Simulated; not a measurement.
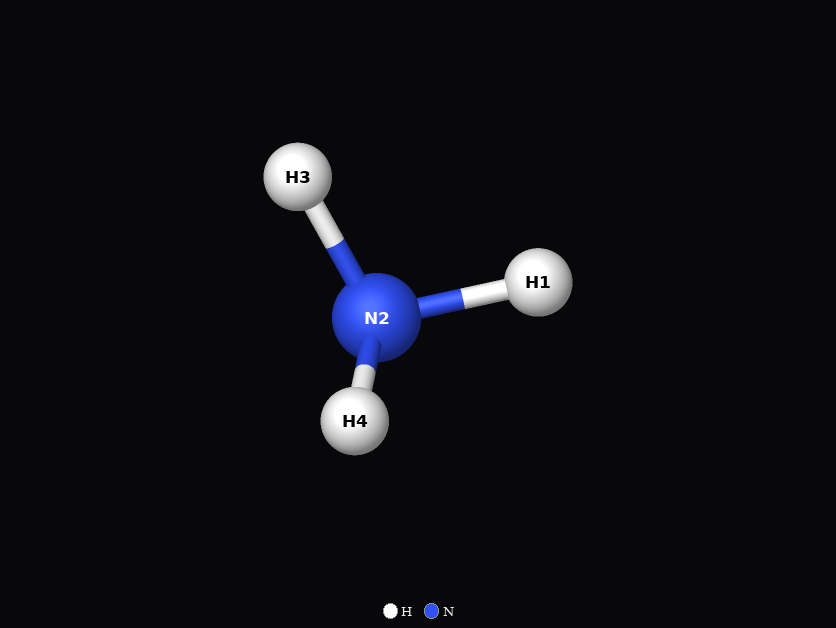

Harmonic vibrations computed with RKS PBE0-D4/def2-TZVP at a stationary point of the same level.

> How many imaginary frequencies does it have?

A minimum: no imaginary frequency, and the lowest mode lies at 1031 cm⁻¹.

> List the wavenumbers.

6 modes: 1031, 1670, 1670, 3502, 3631, 3631 cm⁻¹.

Time and hardware: a run of the PBE0-D4/def2-TZVP vibrational analysis behind this (4 atoms in its input) took 1.6 s of wall time on 4 threads of Arm Neoverse V1. The host was shared, so the time is rough. The program was a development build.
